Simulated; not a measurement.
# RuIBr (1T monolayer (Janus)): band gap by G0W0 on PBE

How far does one-shot GW move the PBE gap of RuIBr (1T monolayer (Janus))?

Calculated with an electronic-structure code; PBE, then G0W0 on it, plane waves, PAW.

## 1. Set-up

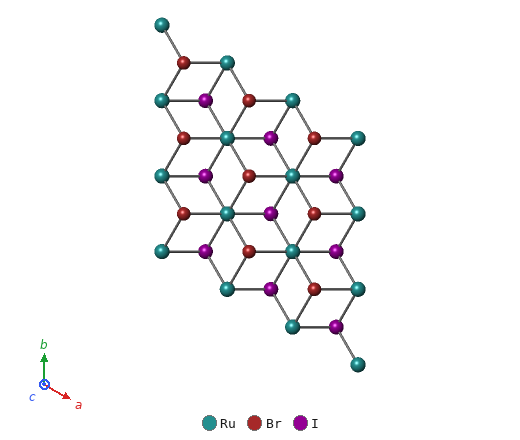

Start, viewed from above; ruthenium teal, bromine red, iodine purple. 3×3×1 cells are drawn. Some periodic images of atoms are drawn too.

The cell holds 3 atoms: 1 Ru, 1 Br and 1 I. Its edges and angles: a = 3.905 Å, b = 3.905 Å, c = 28.700 Å, α = 90.0°, β = 90.0°, γ = 120.0°. Vacuum lies along c.

The structure was relaxed with PBE. The runs that relaxed it are not among those shown. Spin-orbit coupling is left out unless a step names it. The default PAW set here is soft_2. Its files were made with PBE. The Coulomb interaction is cut off across the vacuum.

## 2. Bands along the symmetry lines

Levels along a band path and on the mesh show where this functional puts the band edges.

This step: DFT, PBE, plane waves, PAW.

The input, input.yaml:

```yaml
crystal:
  lattice:
    - [3.9048318682, 0.0, 0.0]
    - [-1.9524159341, 3.3816835953, 0.0]
    - [0.0, 0.0, 28.7]
  atoms:
    - { symbol: Ru, position: [0.0, 0.0, 0.4991747344] }
    - { symbol: Br, position: [0.3333333333, 0.6666666667, 0.547480583] }
    - { symbol: I, position: [0.6666666667, 0.3333333333, 0.452519417] }
  periodic: [true, true, false]
kpoints:
  mp_grid: { grid: [6, 6, 1] }
  band_path:
    path:
      - [0, 0, 0]
      - [0.5, 0, 0]
      - [0.3333333333333, 0.3333333333333, 0]
      - [0, 0, 0]
    npoints: 10
hamiltonian:
  xc: pbe
scf:
  occupations: { method: fermi_dirac, width: 0.02 }
  n_extra_bands: 5
output:
  eigenvalues: true
  write_density: true
  write_potential: true
  elf: true
  volumetric_format: npy
```

Started as:

```console
dft run input.yaml --threads 8 --pin off --max-ram 13824MiB --backend cpu --events-out ev --progress --plain --runs-dir out
```

Numbers of over 12 decimals in the logs are rounded to 6 here.

Log:

```text
scf.n_extra_bands = 5 over 20 filled bands (N_el = 40.0): the run solves 25 bands
Engine: dft, aarch64-unknown-linux-gnu
Pseudopotentials: kind: paw
Pseudopotential: Ru, paw, valence charge 16, recommended cutoff 420 eV (normal), Ru.paw
Pseudopotential: Br, paw, valence charge 7, recommended cutoff 420 eV (normal), Br.paw
Pseudopotential: I, paw, valence charge 17, recommended cutoff 420 eV (normal), I.paw
Functional definition: PBE
  parameter kappa = 0.804
  parameter beta = 0.066725
  exchange = pbe_x(kappa = kappa, mu = beta*pi^2/3)
  correlation = pbe_c(beta = beta)
Crystal: 3 atoms, lattice volume = 378.981 Å³
Basis set: ecut = 420 eV, 7487 PW (Γ)
Bands: 25, of which v1, the nominal top of the filled ones, is band 20 counted from 1 (19 counted from 0)
Symmetry: 6 space group operations
Space group: P3m1 (ITA 156), of the structure as read, at distance tolerance 7.2e-5 Å
k-points: 7 of 36 (time reversal used)
Non-local potential: Ru, projectors of the file, l = 0: 3, l = 1: 2, l = 2: 2, l = 3: 1
Non-local potential: Br, projectors of the file, l = 0: 2, l = 1: 2, l = 2: 2
Non-local potential: I, projectors of the file, l = 0: 2, l = 1: 2, l = 2: 2, l = 3: 2
PAW form: soft (Blöchl's): semilocal exchange-correlation on the pseudo side does not see the compensation charge
PAW one-centre angular grid: Ru, 590 points (default); XC on 64 Gauss nodes
PAW one-centre angular grid: Br, 110 points (default); XC on 64 Gauss nodes
PAW one-centre angular grid: I, 590 points (default); XC on 64 Gauss nodes
Initial density: superposition of atomic densities (neutral atoms: chi_scale 0, normalization atom), corrected by the library's trained network
Initial wavefunctions: pseudopotential atomic-orbital guess
Functional: x = pbe(κ = 0.804, μ = 0.219515), c = pbe(β = 0.066725)
SCF iter   1: F=—  HF=-16174.848214 eV  |F-HF|=—  |Δ(HF+E_count)|=         —  Δρ=1.74e-3  dr2=1.14e-2  ethr=1.77e-3  ⟨swp⟩=16.4  Hψ=1497  notcnv=0
preconditioner: auto → Resta (q_TF=auto, 1.876 Å⁻¹)  ε∞=2.0  [insulator: Δε(μ)=1.241 eV  Ē_g=8.828 eV  σ=0.020 eV  W_gap=1.00  n_scr=34 (ndim 8)  ℏωp=8.9 eV  f_vac=0.772  D(μ)=0.00/eV (n_scr^D=0)  ε∞_Penn≈2.0  vacuum switching on, ρ_ref=5.7e-3 e/Å³]
SCF iter   2: F=—  HF=-16174.849915 eV  |F-HF|=—  |Δ(HF+E_count)|=   1.70e-3  Δρ=1.02e-3  dr2=7.37e-3  ethr=2.86e-5  ⟨swp⟩=4.9  Hψ=533  notcnv=0  defer=7
SCF iter   3: F=—  HF=-16174.849125 eV  |F-HF|=—  |Δ(HF+E_count)|=   7.90e-4  Δρ=4.56e-4  dr2=6.41e-4  ethr=1.84e-5  ⟨swp⟩=2.9  Hψ=265  notcnv=0  defer=7
SCF iter   4: F=—  HF=-16174.849609 eV  |F-HF|=—  |Δ(HF+E_count)|=   4.84e-4  Δρ=1.67e-4  dr2=1.91e-4  ethr=1.60e-6  ⟨swp⟩=3.3  Hψ=319  notcnv=0  defer=7
SCF iter   5: F=—  HF=-16174.849698 eV  |F-HF|=—  |Δ(HF+E_count)|=   8.92e-5  Δρ=8.64e-5  dr2=4.07e-5  ethr=4.78e-7  ⟨swp⟩=3.0  Hψ=310  notcnv=0  defer=7
SCF iter   6: F=—  HF=-16174.849845 eV  |F-HF|=—  |Δ(HF+E_count)|=   1.47e-4  Δρ=3.19e-5  dr2=2.98e-6  ethr=1.02e-7  ⟨swp⟩=3.1  Hψ=347  notcnv=0  defer=7
SCF iter   7: F=—  HF=-16174.849855 eV  |F-HF|=—  |Δ(HF+E_count)|=   9.54e-6  Δρ=9.82e-6  dr2=4.18e-7  ethr=7.44e-9  ⟨swp⟩=3.3  Hψ=315  notcnv=0  defer=7
SCF iter   8: F=-16174.849856 eV  HF=-16174.849856 eV  |F-HF|=2.17e-8  |Δ(HF+E_count)|=   1.03e-6  Δρ=1.71e-6  dr2=1.15e-8  ethr=2.50e-10  ⟨swp⟩=15.1  Hψ=696  notcnv=0
SCF 1 converged in 8 iterations: F = -16174.849856 eV  dr2 = 1.15e-8
  greatest PAW one-centre occupation: 0.999 electrons in one spin orbital (limit 2), on the I atom at site 2 (counted from 0), in its partial waves of l = 2
NSCF: frozen V_eff on 31 k-points
WARN: The output density's exchange-correlation potential varies sharply where the density is thin. Do not read a vacuum level from v_tot or v_xc, or from such a field of the output density. On a cell that repeats whose density bears no net charge and no dipole along the vacuum's axis use v_es (v_loc + v_h of the components); under efield.dipole_correction with no amplitude use v_es + v_field, which holds any externa [...]
SCF converged after 8 iterations
Free energy (F): -16174.849856 eV
Harris-Foulkes:  -16174.849856 eV  (|F-HF|=2.17e-8)
Internal energy: -16174.849856 eV  (E = F + TS)
E sigma→0 (E₀):  -16174.849856 eV
Fermi energy:    -4.145937 eV
--- Per-component energies (eV) ---
  E_band       = -1154.551312
  E_kinetic    = 838.728545
  E_local      = -68521.259446  (includes V_loc(G=0)·N_el)
  E_nonlocal   = 326.665181
  E_hartree    = 33661.922895
  E_xc         = -581.562228
  E_vxc        = -469.459337  (∫ρ·V_xc dr)
  E_paw        = -10526.058536  (= ΣΔE_a)
  E_vpaw       = -653.070166  (= ΣTr[D̂ρ^β])
  E_aug_tail   = -0.000180  (compensation charges beyond the density's cutoff)
  E_ewald      = 28626.713913
  E_smearing   = -0.000000  (= −TS)
  E_closure    = 0.000000  (closes the sum)
  Σ components = -16174.849856   (vs F -16174.849856, Δ=0.00e0)
--- Band table (eV; the first three rows and the last of 7) ---
  k-point 0: bands = [... 16 lower, -6.7586, -5.8625, -5.8625, -4.9676, -2.6725, -2.6725, -1.3232 (-1.3236°), -0.4472, ... 1 higher]
  k-point 1: bands = [... 16 lower, -6.8797, -5.6717, -5.3487, -4.7819, -3.4731, -2.9134, -0.7533 (-0.7546°), 0.0470, ... 1 higher]
  k-point 2: bands = [... 16 lower, -7.3021, -5.7085, -5.1770, -4.8981, -3.3956, -2.9728, -0.3141 (-0.3142°), 0.5729, ... 1 higher]
  k-point 6: bands = [... 16 lower, -8.2748, -5.5537, -5.0036, -4.9598, -3.5270, -3.2158, 0.9055, 1.4495, ... 1 higher]
  ° read free of the cell's end (the report's vacuum.weakly_bound_levels)
```

The job ended after 3.8 s (8 threads of Arm Neoverse V1, shared host; peak memory 0.81 GiB).

The column dr2 measures how far the density is from self-consistency, as an energy; F and HF (Harris–Foulkes) agree once it is small.

This step gave:

```
filled bands                    : 20
gap                             : 1.147 eV
valence top at                  : k = (0.200, 0.000, 0.000)
conduction bottom at            : k = (0.250, 0.000, 0.000)
least direct gap                : 1.165 eV
cell height                     : 28.70 Å
thickness between outer atoms   : 2.725 Å
ionisation potential (top face) : 5.182 eV
electron affinity (top face)    : 4.034 eV
```

Over mesh and path the gap is 1.147 eV, from k = (0.200, 0.000, 0.000) to k = (0.250, 0.000, 0.000). The least direct gap found is 1.165 eV, at k = (0.250, 0.000, 0.000). On the 6×6×1 mesh alone the same run gives 1.255 eV, so that mesh misses an edge of PBE: 1.255 − 1.147 = +0.108 eV. The program's warnings for this run: xc potential rough in thin density.

The electronic bands at the labelled points (eV, zero at the top of the highest nominally filled band):

```csv
point,band 17,band 18,band 19,band 20,band 21,band 22,band 23,band 24
Γ,-1.99,-1.10,-1.10,-0.20,2.09,2.09,3.44,4.32
M,-3.04,-1.00,-0.52,-0.37,1.82,1.91,4.40,5.01
K,-3.51,-0.79,-0.24,-0.19,1.24,1.55,5.67,6.22
Γ,-1.99,-1.10,-1.10,-0.20,2.09,2.09,3.44,4.32
```

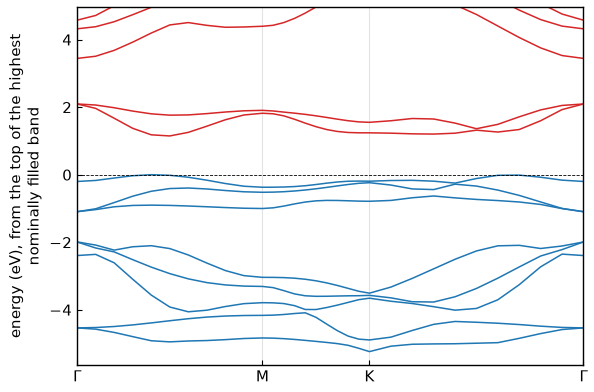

Electronic bands along the path; lines of filled and empty bands in two colours.

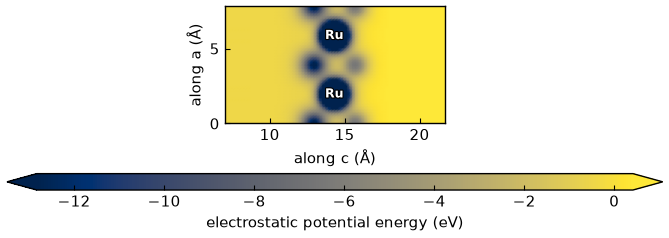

Electrostatic potential energy in the ca plane at fractional y = 0.000, with atoms of Ru within 0.2 Å of it. With pseudopotentials it is smooth inside the atoms' cores, unlike the true potential. The map starts off the cell's origin, so that atoms lie inside it. The far vacuum is left out of the map.

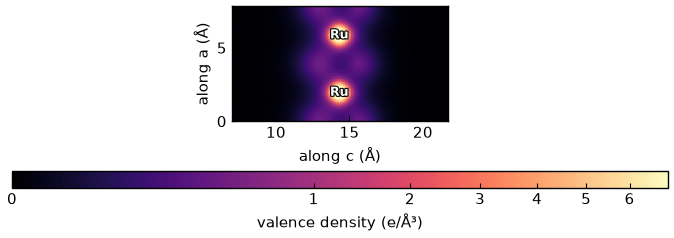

Valence density in the ca plane at fractional y = 0.000, with atoms of Ru within 0.2 Å of it. It is the smooth field of the valence electrons, not physical close to the nuclei. The map starts off the cell's origin, so that atoms lie inside it. The colour scale is stretched toward low values. The far vacuum is left out of the map.

## 3. The quasiparticle correction

G0W0 replaces the xc potential by a self-energy built once from the orbitals of the start. Levels are corrected in the window of bands that the input names, at points of the mesh.

This step: G0W0 on PBE, plane waves, PAW.

input.yaml, the sections that differ from step 2:

```yaml
kpoints:
  mp_grid: { grid: [6, 6, 1] }
scf:
  occupations: { method: fixed }
  convergence: { dr2_threshold: 1.0e-10 }
gw:
  n_empty_bands: 503
  ecut_chi: 70.0
  qp_bands: [v2, c2]
  qp_kpoints: band_edges
  screening: { model: contour_deformation }
# crystal, hamiltonian: as in step 2
# output: removed
```

Log:

```text
[...]
Crystal: 3 atoms, lattice volume = 378.981 Å³
Basis set: ecut = 420 eV, 7487 PW (Γ)
Bands: 24, of which v1, the nominal top of the filled ones, is band 20 counted from 1 (19 counted from 0)
Symmetry: 6 space group operations
[...]
k-points: 7 of 36 (time reversal used)
[...]
SCF iter   1: F=—  HF=-16174.849021 eV  |F-HF|=—  |Δ(HF+E_count)|=         —  Δρ=1.75e-3  dr2=1.08e-2  ethr=1.77e-3  ⟨swp⟩=7.7  Hψ=980  notcnv=0  defer=14
[...]
SCF iter  10: F=-16174.849856 eV  HF=-16174.849856 eV  |F-HF|=8.00e-11  |Δ(HF+E_count)|=   1.27e-9  Δρ=6.10e-8  dr2=1.03e-11  ethr=1.00e-12  ⟨swp⟩=19.6  Hψ=1102  notcnv=0
SCF 1 converged in 10 iterations: F = -16174.849856 eV  dr2 = 1.03e-11
[...]
NSCF: frozen V_eff on 7 k-points
G₀W₀ screening: q 1/7
[... further progress lines ...]
SCF converged after 10 iterations
Free energy (F): -16174.849856 eV
[...]
Internal energy: -16174.849856 eV  (E = F + TS)
E sigma→0 (E₀):  -16174.849856 eV
Fermi energy:    -4.781835 eV
[...]
--- Band table (eV; the first three rows and the last of 7) ---
  k-point 0: bands = [... 16 lower, -6.7585, -5.8625, -5.8625, -4.9675, -2.6725, -2.6725, -1.3234, -0.4480]
  k-point 1: bands = [... 16 lower, -6.8796, -5.6716, -5.3487, -4.7818, -3.4730, -2.9133, -0.7538, 0.0465]
  k-point 2: bands = [... 16 lower, -7.3020, -5.7085, -5.1769, -4.8981, -3.3955, -2.9727, -0.3142, 0.5724]
  k-point 6: bands = [... 16 lower, -8.2747, -5.5536, -5.0036, -4.9597, -3.5269, -3.2158, 0.9055, 1.4496]
--- G₀W₀: contour deformation, 7 samples at zero and on the imaginary axis and 1 off it, 36 q-points, 503 empty bands' worth ---
  eigenvalues of the whole cell's RPA ε∞ on this k-mesh (on a slab, of 1 + 4πα/V) = 1.1599, 3.1280, 3.1280; static W/v taken at q = 0 is 0.526581
  bands read: the sum over 523 bands ends inside a degenerate multiplet in 1 slot, whose members it reads at an even weight; the widest, k=0: bands 523 to 524 (counted from 1) at 1/2 each
  gw.qp_kpoints: band_edges: 7 of 7 stored k-points solved, in 1 pass; an edge of the gap read off the rows below is read off those points alone
  `?` marks the rows in doubt; gw_qp.tsv's column doubts and the gw_qp event give each row's grounds
    ik  band        ε_KS         Σx   Σc(E_QP)       V_xc       Z   E_QP_lin       E_QP  E_QP is
     0    19     -5.8625   -25.5606     3.7648   -21.8370  0.5844    -5.8216    -5.8212  root ?
     0    20     -4.9675   -24.9822     3.6265   -21.2647  0.6426    -5.0591    -5.0585  root
     0    21     -2.6725   -16.8118    -3.9608   -21.5125  0.6426    -1.8624    -1.9325  root
     0    22     -2.6725   -16.8118    -3.9608   -21.5125  0.6426    -1.8624    -1.9325  root
     1    19     -5.3487   -25.3490     3.5564   -21.7317  0.6390    -5.4099    -5.4096  root
     1    20     -4.7818   -25.4344     3.5153   -21.8320  0.6557    -4.8694    -4.8689  root
     1    21     -3.4730   -15.7065    -3.6577   -20.1566  0.6888    -2.6291    -2.6806  root
     1    22     -2.9133   -16.3801    -4.0771   -21.2183  0.6589    -2.0720    -2.1522  root
     2    19     -5.1769   -26.5978     3.8823   -22.7060  0.6364    -5.1864    -5.1864  root
     2    20     -4.8981   -26.5405     3.7884   -22.7238  0.6460    -4.9264    -4.9263  root
     2    21     -3.3955   -16.3541    -3.9693   -21.1465  0.6777    -2.5098    -2.5724  root
     2    22     -2.9727   -16.4926    -4.2047   -21.4665  0.6576    -2.1135    -2.2036  root
     3    19     -5.2871   -27.2279     4.0282   -23.2489  0.6227    -5.2381    -5.2379  root
     3    20     -5.1386   -26.8741     4.0978   -22.7795  0.6290    -5.1354    -5.1354  root
     3    21     -2.9471   -17.1934    -4.4700   -22.4551  0.6479    -2.0543    -2.1554  root ?
     3    22     -2.8612   -16.8834    -4.1384   -21.7972  0.6484    -2.0104    -2.0858  root
     4    19     -5.1036   -24.7629     3.3605   -21.2904  0.6550    -5.2165    -5.2156  root
     4    20     -4.8801   -26.4194     3.7021   -22.6869  0.6476    -4.9105    -4.9104  root
     4    21     -3.4485   -15.4558    -3.8842   -20.1315  0.6848    -2.6033    -2.6571  root
     4    22     -3.4054   -16.1262    -4.1139   -21.0737  0.6790    -2.5070    -2.5717  root
     5    19     -5.2325   -26.9135     3.9307   -23.0162  0.6269    -5.1993    -5.1991  root
     5    20     -5.0020   -25.8897     3.6860   -22.1401  0.6487    -5.0659    -5.0656  root
     5    21     -3.4150   -16.2083    -3.8227   -20.8364  0.6778    -2.5511    -2.6095  root
     5    22     -3.0451   -16.9302    -4.4961   -22.2400  0.6554    -2.1369    -2.2312  root
     6    19     -5.0036   -26.2525     3.6230   -22.5979  0.6478    -5.0352    -5.0351  root
     6    20     -4.9597   -26.3792     3.8526   -22.4719  0.6479    -5.0146    -5.0144  root
     6    21     -3.5269   -16.2128    -4.0107   -21.0556  0.6773    -2.6334    -2.6949  root
     6    22     -3.2158   -16.4677    -4.4570   -21.7623  0.6665    -2.3022    -2.3782  root
```

The job ended after 3.6 min (8 threads; peak memory 9.1 GiB).

Numbers from this step:

```yaml
bands_summed: 523
plane_waves_in_the_screening_matrix: 513
q_points_in_the_mesh: 36
g0w0_gap_over_the_corrected_points: 2.174 eV
k_of_the_valence_top: 0, 0.1667, 0
k_of_the_conduction_bottom: 0.3333, 0.3333, 0
starting_gap_on_the_mesh: 1.255 eV
z_at_the_valence_top: 0.6557
z_at_the_conduction_bottom: 0.6773
least_direct_g0w0_gap_over_the_corrected_points: 2.188 eV
```

Over all 7 irreducible mesh points the G0W0 gap is 2.174 eV, from k = (0.000, 0.167, 0.000) to k = (0.333, 0.333, 0.000). The PBE gap of this run on the mesh is 1.255 eV. The two states that bound the G0W0 gap lie that far apart at the start, so the correction of the gap is 2.174 − 1.255 = +0.919 eV. The program marks 2 of the 28 corrected levels as in doubt (Z under floor, energies apart), neither edge state among them.

Labels follow the order of the start: v1 is the top filled band, c1 the lowest empty one; levels that stay degenerate share a row, the window can cut a multiplet, doubted levels are not marked in this list, bands outside the window were not corrected, and the list may be a part of the corrected levels. Levels before and after the correction, in eV, zero at the valence-band top of each column:

```csv
,conduction bottom,valence top
Kohn-Sham,1.25,0.00
G0W0,2.17,0.00
```

```csv
,level,occupation,energy (eV)
Kohn-Sham,(0 0.167 0) v2,2,-0.567
Kohn-Sham,(0 0.167 0) v1,2,0.000
Kohn-Sham,(0 0.167 0) c1,0,1.309
Kohn-Sham,(0 0.167 0) c2,0,1.869
Kohn-Sham,(0.333 0.333 0) v2,2,-0.222
Kohn-Sham,(0.333 0.333 0) v1,2,-0.178
Kohn-Sham,(0.333 0.333 0) c1,0,1.255
Kohn-Sham,(0.333 0.333 0) c2,0,1.566
G0W0,(0 0.167 0) v2,2,-0.541
G0W0,(0 0.167 0) v1,2,0.000
G0W0,(0 0.167 0) c1,0,2.188
G0W0,(0 0.167 0) c2,0,2.717
G0W0,(0.333 0.333 0) v2,2,-0.166
G0W0,(0.333 0.333 0) v1,2,-0.146
G0W0,(0.333 0.333 0) c1,0,2.174
G0W0,(0.333 0.333 0) c2,0,2.491
```

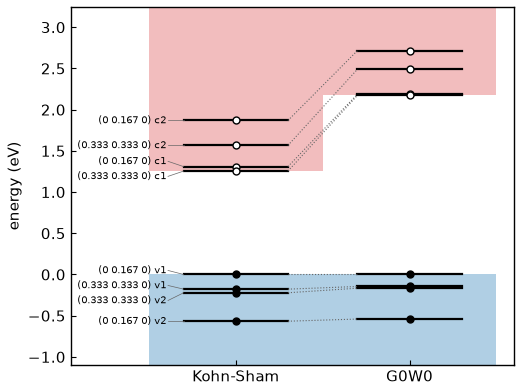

Levels before and after the correction. Shaded: valence and conduction bands. Filled marks are occupied levels, open marks empty ones.

The parts of the quasiparticle energy for the two states that bound the G0W0 gap, in eV on the run's own scale (QP = start + Σx + Σc − Vxc, with Σc at the quasiparticle energy):

```csv
edge,k,band,start,Σx,Σc,Vxc,Z,QP
valence top,"(0.000, 0.167, 0.000)",20,−4.782,−25.434,3.515,−21.832,0.656,−4.869
conduction bottom,"(0.333, 0.333, 0.000)",21,−3.527,−16.213,−4.011,−21.056,0.677,−2.695
```

(Part 1 of 2 ends here.)

[Paths, hosts, dates, memory and timing lines, banners, echoed tables and standing remarks are left out of the program output.]

[Logs are printed without paths, hosts, clocks, repeated set-up lines and the standing remarks that a program may print on its own settings, such as how far it seeks lower states.]

[Runs of the session that timed out or met a known fault of the program may be left out.]

[Cells called generated may have been cut or substituted from an entry of the Crystallography Open Database or the Materials Project.]

[Hosts, paths, dates, database ids (printed as entryN), source tags and the programs' standing remarks are cut or masked in the printed files.]
